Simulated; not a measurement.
# The crystal structure of MgI₂

MgI₂, orthorhombic, space group Pnnm (No. 58), a = 6.666 Å, b = 7.131 Å and c = 4.208 Å. This is the relaxed structure, by PBEsol.

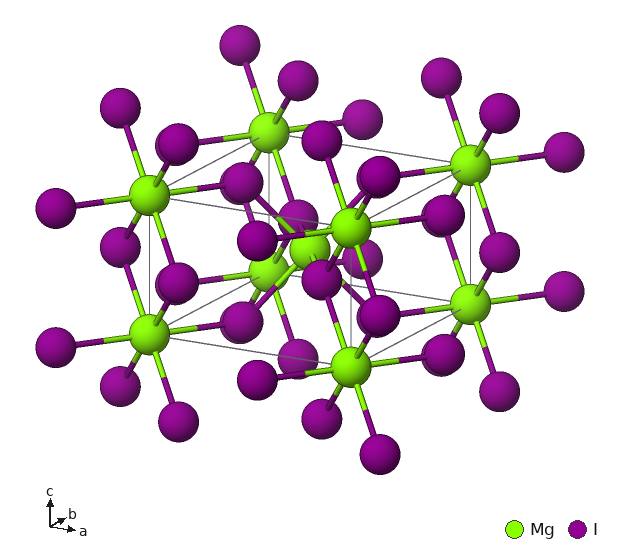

Thin lines mark the conventional cell. Atoms beyond the cell are drawn where they complete the neighbours of those inside.

## Exercises

1. By how many I atoms is Mg surrounded, and in which shape?
2. And seen from I: to which atoms is it bound?
3. Which formula do these two numbers give?

## Answers

1. Six I, at the corners of an octahedron, four at 2.87 Å and two at 3.00 Å.
2. To three Mg.
3. Each Mg has 6 bonds to I and each I has 3 to Mg, so there are 6/3 = 2 I for each Mg: MgI₂.

The structure was constructed for the calculation and doesn't come from an experiment.

Measured cost: 11 s on 4 threads of Intel Xeon Platinum 8488C (Sapphire Rapids), shared host (cell relaxation, PBEsol, MgI2, 6 atoms, k-mesh 4×4×6, cutoff 420 eV).
